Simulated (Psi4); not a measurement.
# S2F2 (Thio-thionyl fluoride): CAM-B3LYP/cc-pCVTZ (density fitting, sweep point 4)

What is the vertical electron affinity of S2F2 (Thio-thionyl fluoride) at CAM-B3LYP/cc-pCVTZ (density fitting, sweep point 4)? 

The results are computed with Psi4 1.11.

**1. Starting point**

The species is S2F2 (4 atoms), meant as a singlet with charge 0. As SMILES, `FS(F)=S`. The shape is that of a GFN2-xTB optimisation.

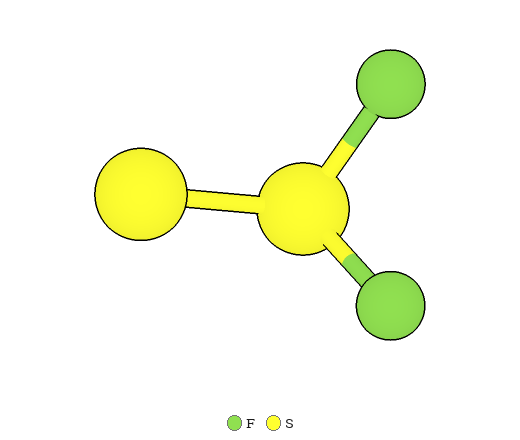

The structure, seen from a chosen angle (fluorine green, sulfur yellow).

**2. The energy at CAM-B3LYP/cc-pCVTZ (density fitting, sweep point 4)**

Contents of job.dat:

```
memory 1600 MB

molecule system {
  F      1.44868294     0.64560603     2.33776129
  S     -0.97266093    -0.13836575     0.43658343
  F      0.62933549    -2.69951156    -0.55098745
  S     -1.10537640     2.19225238    -2.22335727
  units au
  symmetry c1
}

set globals {
  basis                cc-pCVTZ
  puream               true
  scf_type             df
  dft_radial_points    99
  dft_spherical_points 590
}

E, wfn = energy('cam-b3lyp', return_wfn=True)
print_variables()
```

Command:

```console
$ psi4 job.dat job.out -n 1
```

job.out:

```text
[...]
  Running in c1 symmetry.
[...]
  Nuclear repulsion =  233.814951940425146
[...]
  Multiplicity = 1
[...]
  Nalpha       = 25
  Nbeta        = 25
[...]
    Number of basis functions: 204
[...]
   @DF-RKS iter   1:  -996.01325646653947   -1.67001e-01   3.41366e-03 DIIS/ADIIS
[...]
   @DF-RKS iter   8:  -996.13997251159935   -4.67561e-07   7.60010e-07 DIIS
[...]
    Orbital Energies [Eh]
    ---------------------
    Doubly Occupied:
       1A    -89.145644     2A    -88.959405     3A    -24.784172
       4A    -24.783929     5A     -8.207876     6A     -8.044890
       7A     -6.172238     8A     -6.171205     9A     -6.163365
      10A     -6.008532    11A     -6.003505    12A     -6.000954
      13A     -1.324423    14A     -1.280873    15A     -0.953683
      16A     -0.753268    17A     -0.627684    18A     -0.597461
      19A     -0.573236    20A     -0.527843    21A     -0.521203
      22A     -0.498596    23A     -0.435896    24A     -0.378910
      25A     -0.354845
[...]
  @DF-RKS Final Energy:  -996.13997251159935
   => Energetics <=
    Nuclear Repulsion Energy =            233.8149519404251464
    One-Electron Energy =               -1843.4013218575214523
    Two-Electron Energy =                 668.3655835218369248
    DFT Exchange-Correlation Energy =     -54.9191861163399366
    Empirical Dispersion Energy =           0.0000000000000000
    VV10 Nonlocal Energy =                  0.0000000000000000
    Total Energy =                       -996.1399725115993533
[...]
 Multipole Moments:
 ------------------------------------------------------------------------------------
     Multipole            Electronic (a.u.)      Nuclear  (a.u.)        Total (a.u.)
 ------------------------------------------------------------------------------------
 L = 1.  Multiply by 2.5417464519 to convert [e a0] to [Debye]
 Dipole X            :          0.7333532           -1.3230281           -0.5896749
 Dipole Y            :         -1.1526791            1.3076640            0.1549850
 Dipole Z            :          1.1275456           -1.1375940           -0.0100484
 Magnitude           :                                                    0.6097851
[...]
```

Wall time 16 s (1 thread of Intel Xeon Platinum 8488C (Sapphire Rapids), shared host); peak memory 1.4 GiB.

**3. The doublet anion, same level**

Contents of job.dat:

```
memory 1.6 GB

molecule m {
  -1 2
  F      1.44868294     0.64560603     2.33776129
  S     -0.97266093    -0.13836575     0.43658343
  F      0.62933549    -2.69951156    -0.55098745
  S     -1.10537640     2.19225238    -2.22335727
  units bohr
  symmetry c1
}

set globals {
  basis cc-pCVTZ
  reference uks
  puream true
  scf_type df
  dft_radial_points 99
  dft_spherical_points 590
  maxiter 150
}

energy('cam-b3lyp')
```

Command:

```console
$ psi4 -n 1 job.dat job.out
```

job.out:

```text
[...]
  Running in c1 symmetry.
[...]
  Nuclear repulsion =  233.814951940425146
[...]
  Multiplicity = 2
[...]
  Nalpha       = 26
  Nbeta        = 25
[...]
    Number of basis functions: 204
[...]
   @DF-UKS iter   1:  -996.01754038180434   -1.71285e-01   3.65422e-03 ADIIS/DIIS
[...]
   @DF-UKS iter   9:  -996.15978894862940   -2.28114e-07   6.83488e-07 DIIS
[...]
   @S^2 Observed:                7.557978270E-01
[...]
    Orbital Energies [Eh]
    ---------------------
    Alpha Occupied:
       1A    -88.831655     2A    -88.688306     3A    -24.525508
       4A    -24.525048     5A     -7.900852     6A     -7.775460
       7A     -5.865178     8A     -5.864335     9A     -5.857400
      10A     -5.739302    11A     -5.733184    12A     -5.732797
      13A     -1.077221    14A     -1.036385    15A     -0.692824
      16A     -0.501765    17A     -0.390337    18A     -0.350506
      19A     -0.328050    20A     -0.289081    21A     -0.280228
      22A     -0.257622    23A     -0.183226    24A     -0.146040
      25A     -0.109588    26A      0.020107
    Alpha Virtual:
[...]
  @DF-UKS Final Energy:  -996.15978894862940
   => Energetics <=
    Nuclear Repulsion Energy =            233.8149519404251464
    One-Electron Energy =               -1856.6866916295687133
    Two-Electron Energy =                 681.8730949691904470
    DFT Exchange-Correlation Energy =     -55.1611442286762568
    Empirical Dispersion Energy =           0.0000000000000000
    VV10 Nonlocal Energy =                  0.0000000000000000
    Total Energy =                       -996.1597889486293980
[...]
 Multipole Moments:
 ------------------------------------------------------------------------------------
     Multipole            Electronic (a.u.)      Nuclear  (a.u.)        Total (a.u.)
 ------------------------------------------------------------------------------------
 L = 1.  Multiply by 2.5417464519 to convert [e a0] to [Debye]
 Dipole X            :          1.2514736           -1.3230281           -0.0715545
 Dipole Y            :         -1.6077026            1.3076640           -0.3000386
 Dipole Z            :          1.5076034           -1.1375940            0.3700094
 Magnitude           :                                                    0.4817159
[...]
```

Wall time 24 s (1 thread of Intel Xeon Platinum 8488C (Sapphire Rapids), shared host); peak memory 1.4 GiB.

**4. Results**

Level: CAM-B3LYP/cc-pCVTZ (density fitting, sweep point 4).

```
                                         quantity          value
                       singlet S2F2: total energy  -996.13997 Eh
                      singlet S2F2: dipole moment         1.55 D
                        singlet S2F2: HOMO energy       -9.66 eV
                        singlet S2F2: LUMO energy       -1.60 eV
                      singlet S2F2: HOMO–LUMO gap        8.05 eV
                      doublet anion: total energy  -996.15979 Eh
doublet anion: HOMO energy (highest over α and β)        0.55 eV
 doublet anion: LUMO energy (lowest over α and β)        6.23 eV
                              doublet anion: ⟨S²⟩          0.756
vertical electron affinity (to the doublet anion)       0.539 eV
```

What this shows: At fixed nuclei the extra electron is bound by 0.54 eV (12.4 kcal/mol). The basis has no diffuse functions, so the error can be as large as this value. The HOMO (doublet anion) lies at positive energy, 0.55 eV; only total energies tell whether the electron is bound.
